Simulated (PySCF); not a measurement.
**C4H6F2O: NMR shielding calculation**

- system: C4H6F2O
- method: GIAO PBE0/pcSseg-1 NMR shielding, non-relativistic, gas phase (PySCF 2.14.0)

The geometry comes from this level: GFN2-xTB, MD frame at 625 fs, 200 K. It belongs to a series of runs on one base structure; here: MD frame at 625 fs, 200 K. Figures and captions count atoms from 1; the log counts them from 0 in places.

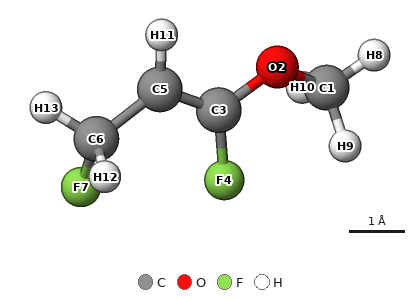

Fig. 1: The structure as given in the input (ball-and-stick view, seen at a tilt; atoms are numbered from 1 in the order of the input). Bond lengths as drawn: C–C 1.34 to 1.49 Å, C–F 1.38 to 1.40 Å, C–H 1.05 to 1.15 Å and C–O 1.34 to 1.38 Å.

Key numbers:

| quantity | value |
| --- | --- |
| outcome | converged |
| total energy | −430.389185 hartree |
| HOMO | −6.77 eV |
| LUMO | 0.36 eV |
| dipole moment | 2.21 D |
| isotropic shielding, C | 10.5 to 138.3 ppm |
| isotropic shielding, O | 235.1 ppm |
| isotropic shielding, F | 246.6 to 419.0 ppm |
| isotropic shielding, H | 25.2 to 28.9 ppm |
| hardware | 1 CPU thread, shared host |
| wall time | 29 s |
| peak memory | 0.73 GiB |

Input file:
```
{"job": {"kind": "nmr", "xc": "PBE0", "basis": "pcSseg-1", "pop": false}, "charge": 0, "multiplicity": 1}
C     -2.509800    -0.489300     1.769100
O     -1.911600     0.234600     0.759400
C     -0.724200    -0.190200     0.300000
F     -0.394400    -1.501800     0.680200
C      0.085500     0.552800    -0.460700
C      1.381500     0.047300    -0.982000
F      2.043100    -0.831000    -0.151800
H     -3.487300    -0.168600     1.968400
H     -2.570100    -1.585100     1.541200
H     -1.923100    -0.478600     2.705500
H     -0.278800     1.541900    -0.747700
H      1.269400    -0.546100    -1.957300
H      2.085300     0.865200    -1.146100
```

The first line tells a small driver script what to run in PySCF; the rest is the geometry in Å.

Launch command:
```bash
OMP_NUM_THREADS=1 python <driver script> task.json out
```

What the program printed:
```
coarse grid: 11328 points
cycle   1  E = -430.2181872911  dE =  9.303e-01  |g| = 7.798e-01  |ddm| = 3.102e+00
cycle   2  E = -430.1231038320  dE =  9.508e-02  |g| = 1.109e+00  |ddm| = 1.123e+00
cycle   3  E = -430.3228506941  dE = -1.997e-01  |g| = 6.518e-02  |ddm| = 6.761e-01
cycle   4  E = -430.3235637804  dE = -7.131e-04  |g| = 3.304e-02  |ddm| = 7.321e-02
cycle   5  E = -430.3237694397  dE = -2.057e-04  |g| = 1.102e-02  |ddm| = 2.920e-02
cycle   6  E = -430.3237869813  dE = -1.754e-05  |g| = 3.293e-03  |ddm| = 7.906e-03
cycle   7  E = -430.3237889470  dE = -1.966e-06  |g| = 7.407e-04  |ddm| = 2.475e-03
final grid: 111480 points
cycle   8  E = -430.3891595701  dE = -3.243e-05  |g| = 1.159e-02  |ddm| = 2.189e-02
cycle   9  E = -430.3891291044  dE =  3.047e-05  |g| = 1.756e-02  |ddm| = 1.683e-02
cycle  10  E = -430.3891842015  dE = -5.510e-05  |g| = 1.681e-03  |ddm| = 1.078e-02
cycle  11  E = -430.3891848595  dE = -6.579e-07  |g| = 3.948e-04  |ddm| = 1.621e-03
cycle  12  E = -430.3891848896  dE = -3.017e-08  |g| = 1.527e-04  |ddm| = 3.481e-04
cycle  13  E = -430.3891848945  dE = -4.838e-09  |g| = 2.545e-05  |ddm| = 1.061e-04
cycle  14  E = -430.3891848946  dE = -1.183e-10  |g| = 9.089e-06  |ddm| = 2.352e-05
```

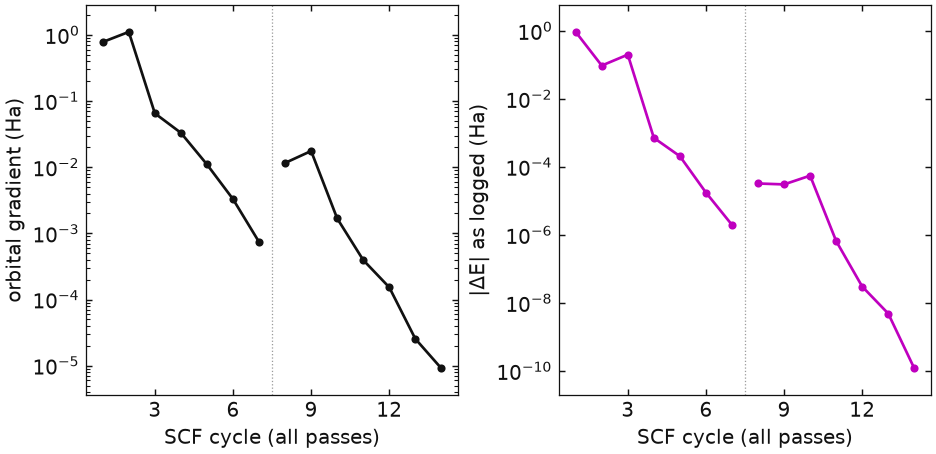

Fig. 2: Convergence of the self-consistent field: orbital gradient and size of the energy change against the SCF cycle. The dotted line marks the change from a coarse to the final integration grid. The first 7 cycles use a coarse grid, the final grid takes over at cycle 8, and the field converges after 14 cycles in all.

```
converged SCF energy = -430.3891848946

GIAO shielding tensors (ppm)
atom      isotropic    diamagn.    paramagn.     s11        s22        s33       span
  0 C      138.251     241.344    -103.093    110.199    118.741    185.812     75.613
  1 O      235.083     396.508    -161.425    148.931    239.627    316.692    167.761
  2 C       10.519     253.246    -242.727    -78.292     48.176     61.674    139.966
  3 F      246.611     477.036    -230.425    150.125    276.130    313.577    163.452
  4 C      103.309     258.346    -155.037     36.818    125.777    147.331    110.513
  5 C      103.780     235.217    -131.436     69.565     85.160    156.616     87.050
  6 F      419.021     474.284     -55.264    370.399    422.872    463.792     93.393
  7 H       28.916      27.651       1.264     25.321     26.412     35.015      9.694
  8 H       27.139      27.617      -0.477     22.880     25.877     32.661      9.782
  9 H       27.996      27.861       0.134     24.216     25.416     34.356     10.140
 10 H       26.995      31.374      -4.379     23.905     27.949     29.131      5.226
 11 H       25.207      25.810      -0.603     20.802     25.122     29.696      8.894
 12 H       26.597      26.997      -0.401     21.921     26.683     31.187      9.267
```

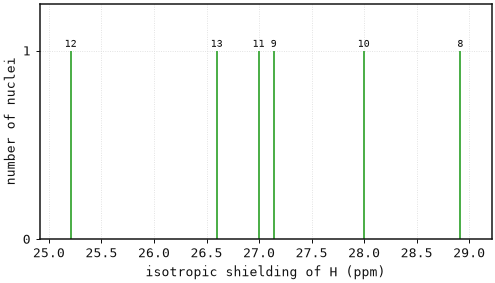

Fig. 3: Isotropic shieldings of the hydrogen nuclei in this fixed geometry, labelled by atom number; shielding grows to the right, so chemical shift grows to the left. The least shielded is H12 (25.2 ppm), the most shielded H8 (28.9 ppm).

Hardware used: one thread of Intel Xeon at 2.5 GHz. The machine was shared with other jobs.
